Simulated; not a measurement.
CH5GaGeS

Input file:

```
crystal:
  periodic: [false, false, false]
  atoms:
    - { symbol: S, position_ang: [-1.1372, -0.8516, 1.6297] }
    - { symbol: C, position_ang: [-0.703, 0.1073, 0.1284] }
    - { symbol: Ga, position_ang: [-0.4756, 1.9256, -0.7191] }
    - { symbol: Ge, position_ang: [1.0627, -0.5739, -0.5483] }
    - { symbol: H, position_ang: [-0.1648, -0.2241, 2.372] }
    - { symbol: H, position_ang: [-1.481, 0.0057, -0.6501] }
    - { symbol: H, position_ang: [-0.47418, 0.75763, -1.89495] }
    - { symbol: H, position_ang: [0.9421, -2.1112, -0.6622] }
    - { symbol: H, position_ang: [1.2742, 0.0345, -1.9028] }
basis:
  gaussian: { orbitals: def2-SVP }
hamiltonian:
  xc: pbe
  dispersion: d4
relax:
  f_tol: 0.015
  max_steps: 40
output:
  orbitals: {}
```

Run with:

```sh
dft run input.yaml --threads 2 --pin off --max-ram 3072MiB --backend cpu --events-out ev --progress --plain --runs-dir out
```

The fields are those of the relaxed geometry.

Computed with an electronic-structure code, RKS PBE-D4/def2-SVP.

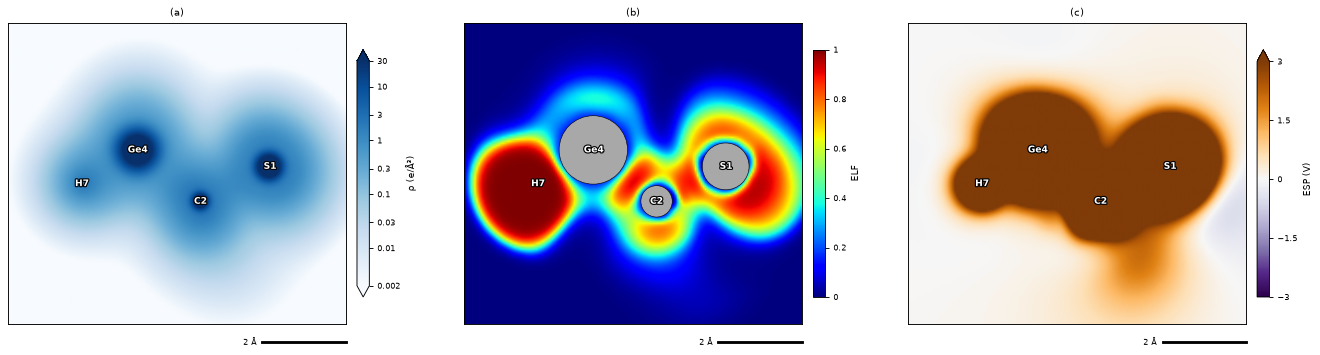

Figure 1. (a) electron density; (b) electron localisation function; (c) electrostatic potential on the plane of atoms S1, C2 and Ge4. Grey discs cover the atomic cores in the ELF map.

Read the bonding off the picture.

- The section cuts through S, C, Ge and H sites.
- C–S (1.86 Å): ρ at the midpoint is about 1.1 e/Å³; the ELF peaks at about 0.90 between the atoms, as expected for a covalent bond.
- C–Ge (1.96 Å): the density is about 0.85 e/Å³ at the midpoint; the ELF peaks at about 0.90 in the valence shell of C, 0.7 Å from its nucleus, and is about 0.65 at the midpoint.
- Ge–H (1.55 Å): ρ at the midpoint is about 1 e/Å³; the ELF climbs to about 1 towards the hydrogen.
- The ELF also peaks beside S1, away from the bonds: lone-pair regions.
- In this plane, outside the dense part of the molecule, the potential is most negative (−0.5 V) near S1.

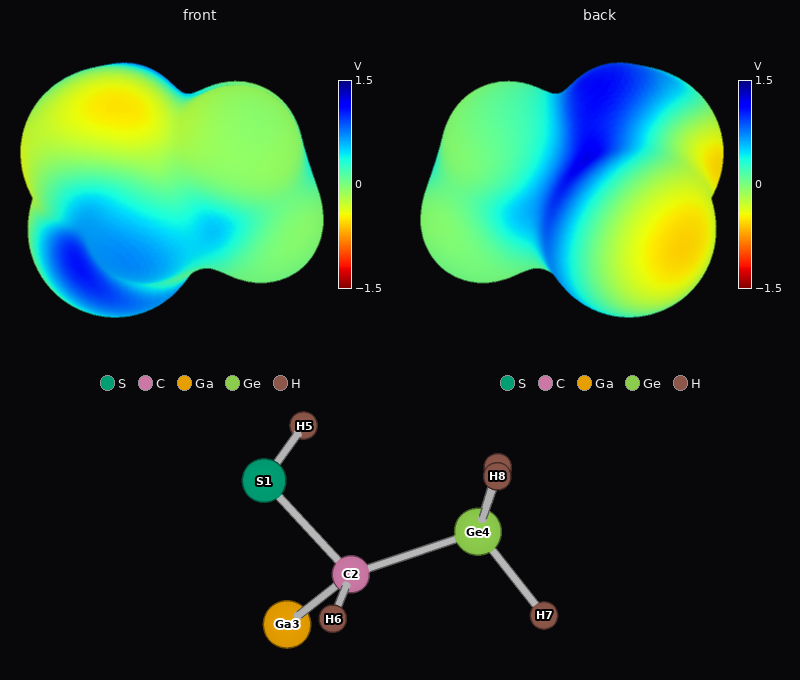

Figure 2. The electrostatic potential painted on the density surface at 0.001 e/bohr³, seen from the front and from behind; the colour scale runs from red (negative) to blue (positive). The bare structure is drawn below in the same view.

Where is the surface potential most negative and most positive?

The most negative region (about −0.5 V) lies over S1, the most positive (about +1.1 V) over Ga3 and H5.

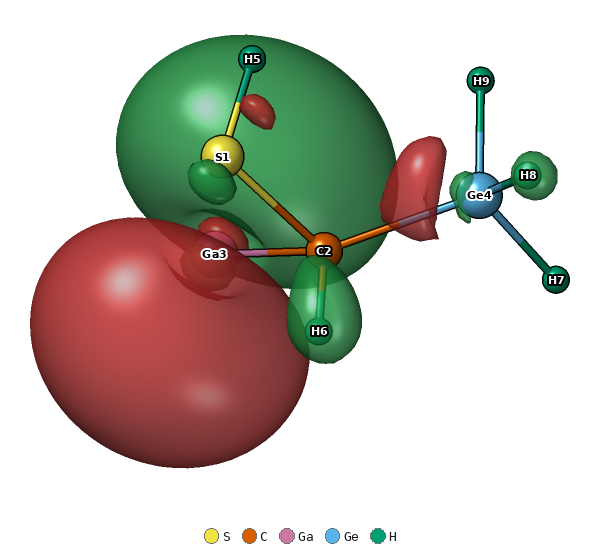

Figure 3. The LUMO at ±0.08 Å⁻³ᐟ² (green and red are the two phases), seen at a tilt.

Where does this orbital lie, and at what energy?

It lies mainly on Ga3 (about 85 %). Its energy is −2.24 eV.

Cost: the PBE-D4/def2-SVP relaxation behind this (9 atoms in its input) took 70 s on 2 threads of Intel Xeon Platinum 8375C (Ice Lake), with a peak memory of 0.32 GiB. The host was shared with other jobs. The program was a development build.
